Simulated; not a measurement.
Run report: Kr (charge +0.75), atomic calculation

System: Kr with charge +0.75 in the configuration [Ar] 3d10 4s2 4p5.25 (4p: 3 up, 2.25 down).
Method: scalar-relativistic Kohn-Sham, PBE, spin-polarised, spherical densities, point nucleus (the in-house radial solver).

## The input
```
Z 36
configuration [Ar] 3d10 4s2 4p3 4p2.25
relativity scalar-relativistic
functional pbe,pbe
spin polarised
nucleus point
c 137.035999084
```

Energies in input and log are in hartree, lengths in bohr.

## Output
```
1s      1   1.0000        -520.64733910
2s      1   1.0000         -68.84229732
2p      1   3.0000         -60.90491946
3s      1   1.0000         -10.02368551
3p      1   3.0000          -7.49620629
3d      1   5.0000          -3.31454338
4s      1   1.0000          -1.15524652
4p      1   3.0000          -0.63042334
1s      2   1.0000        -520.64527861
2s      2   1.0000         -68.84114683
2p      2   3.0000         -60.90295409
3s      2   1.0000         -10.02111295
3p      2   3.0000          -7.49332054
3d      2   5.0000          -3.31101847
4s      2   1.0000          -1.13127832
4p      2   2.2500          -0.60723946
Etot -2789.911639935009
Ekin 2853.770125170143
Encl -6718.341313000609
Eh 1170.8699957827514
Exc -96.21044788729367
err 6.552703702119989e-10
it 15
```

## Orbitals

| orbital | occupation | energy (eV) | ⟨r⟩ (bohr) | outer maximum (bohr) |
| --- | --- | --- | --- | --- |
| 1s up | 1 | −14167.5 | 0.04149 | 0.0271 |
| 1s down | 1 | −14167.5 | 0.04149 | 0.0271 |
| 2s up | 1 | −1873.3 | 0.1835 | 0.154 |
| 2s down | 1 | −1873.3 | 0.1835 | 0.154 |
| 2p up | 3 | −1657.3 | 0.1601 | 0.123 |
| 2p down | 3 | −1657.3 | 0.1601 | 0.123 |
| 3s up | 1 | −272.758 | 0.5303 | 0.467 |
| 3s down | 1 | −272.688 | 0.5303 | 0.467 |
| 3p up | 3 | −203.982 | 0.5406 | 0.463 |
| 3p down | 3 | −203.904 | 0.5405 | 0.463 |
| 3d up | 5 | −90.193 | 0.5558 | 0.411 |
| 3d down | 5 | −90.097 | 0.5553 | 0.411 |
| 4s up | 1 | −31.436 | 1.546 | 1.33 |
| 4s down | 1 | −30.784 | 1.547 | 1.33 |
| 4p up | 3 | −17.155 | 1.850 | 1.53 |
| 4p down | 2.25 | −16.524 | 1.860 | 1.53 |

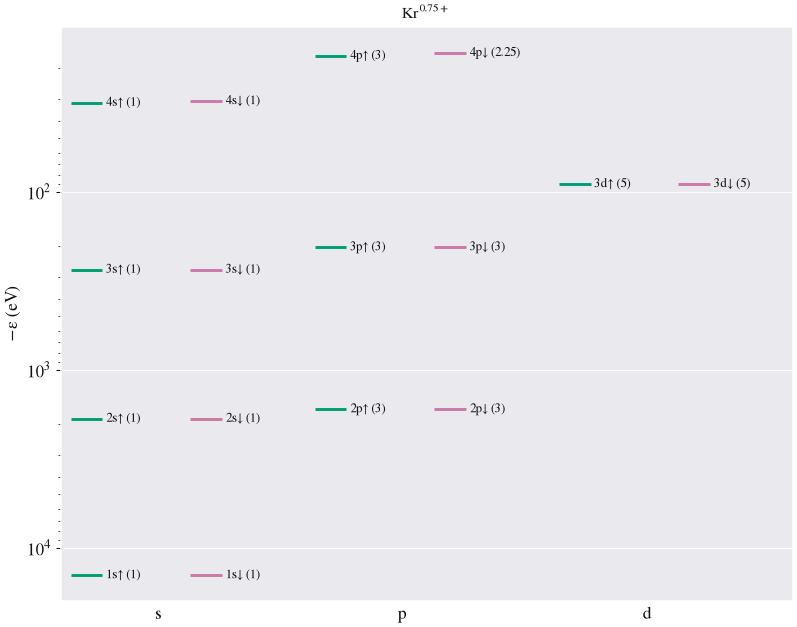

Fig. 1: All occupied levels, on a logarithmic scale of binding energy, are drawn by angular momentum (occupations in brackets, up spins at the left of each column and down spins at the right). The highest occupied level is 4p down at −16.5 eV. The highest 4 occupied levels, from the top down, are 4p down (−16.5 eV), 4p up (−17.2 eV), 4s down (−30.8 eV), 4s up (−31.4 eV). The largest exchange splitting (down less up) among the shells drawn in both spins is that of 4s, 0.652 eV.

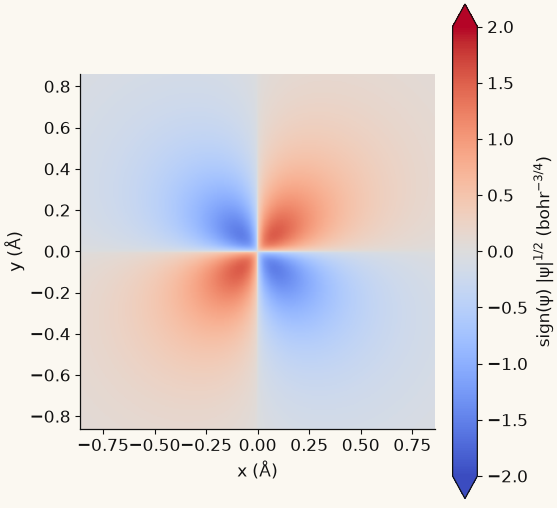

Fig. 2: The 3d(xy) orbital of down spin. In the xy plane through the nucleus, the colour gives the signed square root of ψ. (1 bohr = 0.529 Å.) The radial function comes from the spherical calculation and is multiplied by a real spherical harmonic; the overall sign is chosen so that the largest lobe of P(r) is positive; at the scalar-relativistic level it is the large component. It has the nodal planes xz and yz and no radial node. The maximum of P² lies at 0.411 bohr, ⟨r⟩ = 0.555 bohr, 90 % of the charge lies within 0.909 bohr, and the eigenvalue is −90.1 eV, with 5 electrons in the shell for this spin.

## Key numbers

- outcome: converged
- total energy: −2789.9116 hartree
- kinetic energy: 2853.7701 hartree
- electron–nucleus energy: −6718.3413 hartree
- Hartree energy: 1170.8700 hartree
- exchange–correlation energy: −96.210448 hartree
- radius at density 0.001 e/bohr³: 3.80 bohr
- SCF iterations: 15
- hardware: 1 CPU thread, shared host

Run time: the run behind this took 0.25 s on one thread (processor not recorded).
